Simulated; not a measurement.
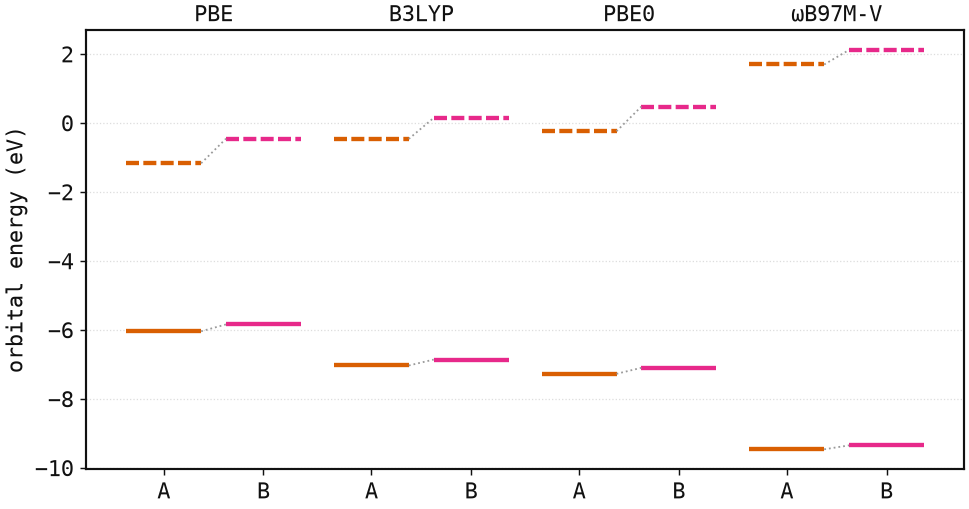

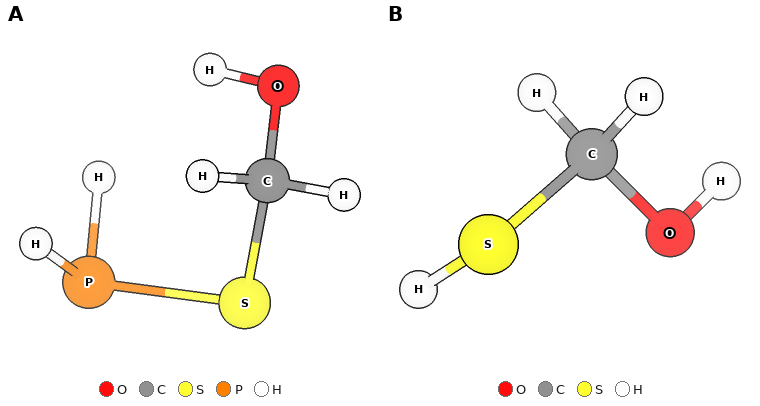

One change: A, CH₅OPS (SMILES OCSP), becomes B, CH₄OS (SMILES OCS). PH₂ on S is replaced by H. HOMO (solid) and LUMO (dashed) computed in def2-TZVPP at PBE0-D4/def2-TZVP geometries, both minima by their frequencies, gas phase. Empty levels above zero depend strongly on the basis.

What does the change do to HOMO and LUMO?

PBE: the HOMO rises by 0.20 eV, the LUMO rises by 0.72 eV, and the separation goes from 4.87 to 5.39 eV. B3LYP: the HOMO rises by 0.17 eV, the LUMO rises by 0.61 eV, and the separation goes from 6.57 to 7.01 eV. PBE0: the HOMO rises by 0.17 eV, the LUMO rises by 0.72 eV, and the separation goes from 7.03 to 7.58 eV. ωB97M-V: the HOMO rises by 0.11 eV, the LUMO rises by 0.42 eV, and the separation goes from 11.16 to 11.47 eV.

Do the functionals agree on the effect?

They agree on the direction for both levels; the HOMO shift lies between 0.11 and 0.20 eV and the LUMO shift between 0.42 and 0.72 eV, while the separations themselves differ by up to 6.3 eV between functionals.

Known limits of this run: one conformer of each flexible molecule.
